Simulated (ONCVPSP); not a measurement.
Pseudopotential generation for Th

- system: thorium (Th, Z = 90), core [Xe] 4f14 5d10, reference valence 6s2 6p6 6d3 7s1, valence charge 12.
- method: ONCV potential, PBEsol, scalar-relativistic, made with ONCVPSP 4.0.1

## Input
```
# ATOM AND REFERENCE CONFIGURATION
# atsym  z   nc   nv     iexc    psfile
  Th 90.00   13    4  -116133      upf
#
#   n    l    f
    1    0    2.00
    2    0    2.00
    2    1    6.00
    3    0    2.00
    3    1    6.00
    3    2   10.00
    4    0    2.00
    4    1    6.00
    4    2   10.00
    4    3   14.00
    5    0    2.00
    5    1    6.00
    5    2   10.00
    6    0    2.00
    6    1    6.00
    6    2    3.00
    7    0    1.00
#
# PSEUDOPOTENTIAL AND OPTIMIZATION
# lmax
    3
#
#   l,   rc,      ep,       ncon, nbas, qcut
    0    2.10    0.00    4    8    7.00
    1    1.85    0.00    5    9    5.20
    2    2.65    0.00    3    7    4.10
    3    2.35    0.40    4    9    5.30
#
# LOCAL POTENTIAL
# lloc, lpopt,  rc(5),   dvloc0
    4    3    1.60    4.00
#
# VANDERBILT-KLEINMAN-BYLANDER PROJECTORs
# l, nproj, debl
    0    2    0.40
    1    1    3.20
    2    2    3.10
    3    2    3.40
#
# MODEL CORE CHARGE
# icmod, fcfact, rcfact
    0    0.00    0.00
#
# LOG DERIVATIVE ANALYSIS
# epsh1, epsh2, depsh
   -3.00    5.00    0.02
#
# OUTPUT GRID
# rlmax, drl
    6.00    0.01
#
# TEST CONFIGURATIONS
# ncnf
    4
# nvcnf
#   n    l    f
    4
    6    0    2.00
    6    1    6.00
    6    2    2.00
    7    0    2.00
#
    4
    6    0    2.00
    6    1    6.00
    6    2    2.00
    7    0    1.00
#
    4
    6    0    2.00
    6    1    6.00
    6    2    2.00
    7    0    0.00
#
    4
    6    0    2.00
    6    1    6.00
    6    2    0.00
    7    0    0.00
#
```

Hardware: 1 CPU thread, shared host.

Launched with:
```bash
oncvpsp.x < Th.dat > Th.out
```

## Output (extracts)
```
ONCVPSP  (Optimized Norm-Conservinng Vanderbilt PSeudopotential)
scalar-relativistic version 4.0.1

#   n    l    f        energy (Ha)
    1    0    2.00    -4.0434171E+03
    2    0    2.00    -7.4976006E+02
    2    1    6.00    -6.2717765E+02
    3    0    2.00    -1.8787808E+02
    3    1    6.00    -1.5367264E+02
    3    2   10.00    -1.2306642E+02
    4    0    2.00    -4.7194548E+01
    4    1    6.00    -3.6016213E+01
    4    2   10.00    -2.4451871E+01
    4    3   14.00    -1.2067586E+01
    5    0    2.00    -1.0369978E+01
    5    1    6.00    -6.9617629E+00
    5    2   10.00    -3.3005312E+00
    6    0    2.00    -1.6509847E+00
    6    1    6.00    -8.2409226E-01
    6    2    3.00    -9.3172796E-02
    7    0    1.00    -1.4937527E-01

Reference configufation results
  iterations    27
  all-electron total energy (Ha)   -2.64409954D+04

Begin loop to  construct optimized pseudo wave functions
and semi-local pseudopoentials for all angular momenta

Calculating optimized projector #   1

 for l=   0

    Fraction of norm inside rc  0.876253
    Optimizing pswf for qcut=   7.00 a_B^-1,  ecut=  24.47 Ha
    Residual kinetic energy error=  3.83D-08 Ha
 ERROR pspot:  first pseudo wave function has node,          program will stop
 ERROR pspot: try changing psp parameters for this l
```

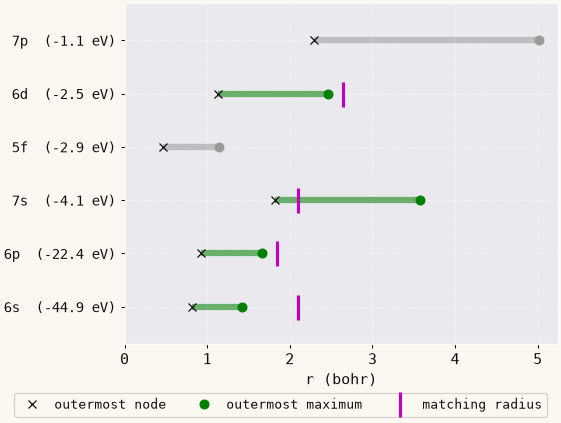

Figure 1. Outer shells of the all-electron reference atom: each bar runs from the outermost node (or the nucleus) to the outermost maximum of u(r); the tick is the radius chosen for the pseudo-wave. Shells without a tick have no pseudo-wave of their own. Levels, nodes and maxima are from ld1.x, scalar-relativistic.

- Radii against the shells: 6s: 2.10 bohr, outside the maximum; 6p: 1.85 bohr, outside the maximum; 7s: 2.10 bohr, between node and maximum; 6d: 2.65 bohr, outside the maximum.

## Outcome

```
quantity                value
 outcome  ended with an error
```

## Diagnosis

The generator stopped with the message “ERROR pspot: first pseudo wave function has node, program will stop”. In words: the optimised pseudo-wave of the first projector has a node, so the radial equation cannot be inverted for a potential. It was at work on the s channel when it stopped.

The ONCVPSP run behind this lasted 0.3 s of wall time on one thread (processor not recorded).
